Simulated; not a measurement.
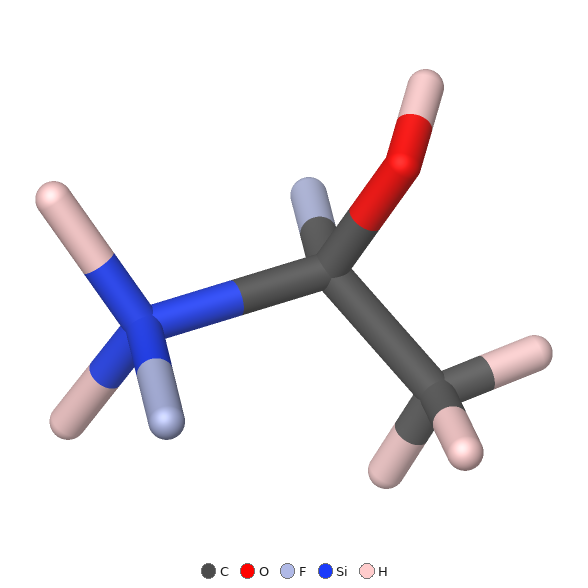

The structure as it stands in the input.

Input file:

```yaml
crystal:
  periodic: [false, false, false]
  atoms:
    - {symbol: C, position_ang: [0.110400, -0.751000, 1.245000]}
    - {symbol: C, position_ang: [0.440800, -0.093400, -0.110900]}
    - {symbol: O, position_ang: [1.551700, 0.744800, 0.100200]}
    - {symbol: F, position_ang: [1.010100, -1.090400, -0.893000]}
    - {symbol: Si, position_ang: [-1.014600, 0.674000, -1.063600]}
    - {symbol: F, position_ang: [-1.735000, 1.787800, -0.109700]}
    - {symbol: H, position_ang: [0.957800, -1.193700, 1.691400]}
    - {symbol: H, position_ang: [-0.680800, -1.448700, 1.116200]}
    - {symbol: H, position_ang: [-0.279700, 0.073600, 1.982300]}
    - {symbol: H, position_ang: [2.317900, 0.241100, -0.262400]}
    - {symbol: H, position_ang: [-2.040300, -0.354000, -1.372300]}
    - {symbol: H, position_ang: [-0.561300, 1.354700, -2.289300]}
basis:
  gaussian: {orbitals: def2-SVP}
hamiltonian: {xc: pbe, dispersion: d4}
relax: {f_tol: 0.03, max_steps: 200}
```

It was started with:

```sh
dft run in.yaml --threads 4 --pin off --events-out ev --progress --plain --max-ram 10444MiB
```

What the program printed (its end):

```
1299 factors; their error is unknown
mean field -17507.40957555 eV, -643.3854349530 hartree, gradient 1.7e-5 eV, S^2 0.000000; 1 other end points of the search recorded, 0 dependent functions left out
the calculation of the forces begins
reference -17507.40960914 eV, -643.3854361876 hartree; 29, 29 occupied and 89, 89 virtual orbitals, 1299 factors
Total energy: -17507.65134800 eV, -643.3943199268 hartree
Atom 0 at     0.160074    -0.733906     1.197440 Å, force    -0.003229    -0.001013    -0.000571 eV/Å
Atom 1 at     0.454274    -0.133844    -0.165126 Å, force    -0.008243     0.001966    -0.010514 eV/Å
Atom 2 at     1.495590     0.778273    -0.149840 Å, force     0.009620     0.004145     0.002177 eV/Å
Atom 3 at     0.779903    -1.220036    -1.040287 Å, force     0.002298    -0.001090     0.005038 eV/Å
Atom 4 at    -1.023285     0.686607    -1.076022 Å, force    -0.000906    -0.008070     0.013531 eV/Å
Atom 5 at    -1.643978     1.884320    -0.136872 Å, force    -0.003473     0.003987    -0.000326 eV/Å
Atom 6 at     1.072690    -1.238444     1.584621 Å, force     0.003802    -0.002540     0.001201 eV/Å
Atom 7 at    -0.645930    -1.490644     1.138460 Å, force     0.003377     0.001465    -0.000560 eV/Å
Atom 8 at    -0.144112     0.059101     1.908251 Å, force    -0.001378     0.001431    -0.000538 eV/Å
Atom 9 at     2.210403     0.422138     0.417850 Å, force     0.003144    -0.003270     0.002285 eV/Å
Atom 10 at    -2.095816    -0.341280    -1.278609 Å, force    -0.006885    -0.001397    -0.003790 eV/Å
Atom 11 at    -0.542812     1.272515    -2.365965 Å, force     0.001873     0.004386    -0.007932 eV/Å
Dipole moment:     0.157560    -0.200882     0.316603 e Å
```

Time and hardware: the run behind this (12 atoms in its input) took 18 s of wall time on 4 threads of Arm Neoverse V2. The host was shared with other jobs. The program was a development build.
